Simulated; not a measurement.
# V_In in InP by r²SCAN and HSE06

An In vacancy (V_In) in InP (F4̄3m), in a supercell of 54 atoms, run with r²SCAN and with HSE06, both on r²SCAN geometries. Chemical potentials are those of the pure elements in each functional. For In this is the In-rich limit, where the defect costs the most; other conditions shift all charge states alike. Each panel has its own valence edge at zero. The table lists the levels that lie inside the gap in both.

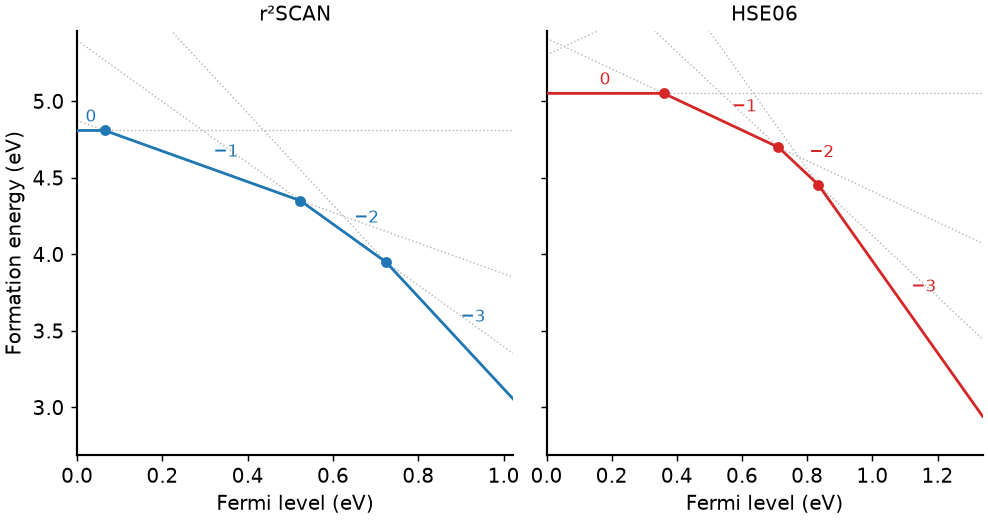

| level above the valence edge (eV) | r²SCAN | HSE06 |
| --- | --- | --- |
| ε(0/−1) | 0.06 | 0.36 |
| ε(−1/−2) | 0.52 | 0.71 |
| ε(−2/−3) | 0.72 | 0.83 |
| gap | 1.02 | 1.34 |

The gap opens from 1.02 eV in r²SCAN to 1.34 eV in HSE06. Through the gap the lowest state goes 0 → −1 → −2 → −3 in both. Of the levels inside both gaps, counted from each one's valence edge, ε(0/−1) moves the most, up by 0.29 eV. Under these conditions the neutral defect costs 4.81 eV in r²SCAN and 5.05 eV in HSE06. Charge states from +1 to −3 were run. Charges whose carriers would sit in a band of the host aren't drawn. Levels within about 0.2 eV of a band edge can't be told from shallow ones in a cell of 54 atoms. Dotted lines continue the other charge states.

Unless a measurement is named, the values are calculated.

Measured cost of this study's runs, whether or not they are used above, on shared hosts:

| run | level | formula | atoms | charge | k-mesh | cutoff | hardware | runs | wall time |
| --- | --- | --- | --- | --- | --- | --- | --- | --- | --- |
| cell relaxation | r2SCAN | InP | 2 | 0 | 8×8×8 | 500 eV | 1 × NVIDIA GB200 (shared by up to 2 runs) with 32 threads of Arm Neoverse V2 | 1 | 3.8 s |
| SCF | r2SCAN | InP | 2 | 0 | 8×8×8 | 500 eV | 1 × NVIDIA GB200 (shared by up to 2 runs) with 32 threads of Arm Neoverse V2 | 1 | 1.6 s |
| SCF | r2SCAN | InP | 54 | 0 | 1×1×1 | 500 eV | 1 × NVIDIA GB200 (shared by up to 2 runs) with 32 threads of Arm Neoverse V2 | 2 | 3.6 to 4 s each |
| relaxation of atoms | r2SCAN | In26P27 | 53 | -3 to +1 | 2×2×2 | 500 eV | 1 × NVIDIA GB200 (shared by up to 2 runs) with 32 threads of Arm Neoverse V2 | 3 | 9.6 to 15 s each |
| relaxation of atoms | r2SCAN, spin-polarised | In26P27 | 53 | -2 to +1 | 2×2×2 | 500 eV | 1 × NVIDIA GB200 (shared by up to 2 runs) with 32 threads of Arm Neoverse V2 | 6 | 13 to 35 s each |
| relaxation of atoms | r2SCAN | InP | 2 | 0 | 6×6×6 | 500 eV | 1 × NVIDIA GB200 (shared by up to 2 runs) with 32 threads of Arm Neoverse V2 | 1 | 2.4 s |
| SCF, from a saved state | r2SCAN | In26P27 | 53 | -3 to +1 | 2×2×2 | 500 eV | 1 × NVIDIA GB200 (shared by up to 2 runs) with 32 threads of Arm Neoverse V2 | 3 | 3 to 3.6 s each |
| SCF and fields at the nuclei, from a saved state | r2SCAN, spin-polarised | In26P27 | 53 | -2 to +1 | 2×2×2 | 500 eV | 1 × NVIDIA GB200 (shared by up to 2 runs) with 32 threads of Arm Neoverse V2 | 6 | 7.2 to 7.7 s each |
| SCF and bands | r2SCAN | InP | 2 | 0 | 6×6×6 | 500 eV | 1 × NVIDIA GB200 (shared by up to 2 runs) with 32 threads of Arm Neoverse V2 | 1 | 1.9 s |
| place-levels (post-processing) | r2SCAN | In26P27 | 53 | 0 | – | – | 32 threads of Arm Neoverse V2 | 1 | 0.42 s |
| SCF | HSE06 | In26P27 | 53 | -3 to +1 | 2×2×2 | 420 eV | 1 × NVIDIA GB200 (shared by up to 2 runs) with 32 threads of Arm Neoverse V2 | 3 | 22 to 54 s each |
| SCF and fields at the nuclei | HSE06, spin-polarised | In26P27 | 53 | -2 to +1 | 2×2×2 | 420 eV | 1 × NVIDIA GB200 (shared by up to 2 runs) with 32 threads of Arm Neoverse V2 | 6 | 46 to 72 s each |
| SCF and bands | HSE06 | InP | 2 | 0 | 6×6×6 | 420 eV | 1 × NVIDIA GB200 (shared by up to 2 runs) with 32 threads of Arm Neoverse V2 | 1 | 25 s |
| place-levels (post-processing) | HSE06 | In26P27 | 53 | 0 | – | – | 32 threads of Arm Neoverse V2 | 1 | 0.44 s |

Each time is that of one step. Some steps read the files of earlier runs, which need not all be listed here.
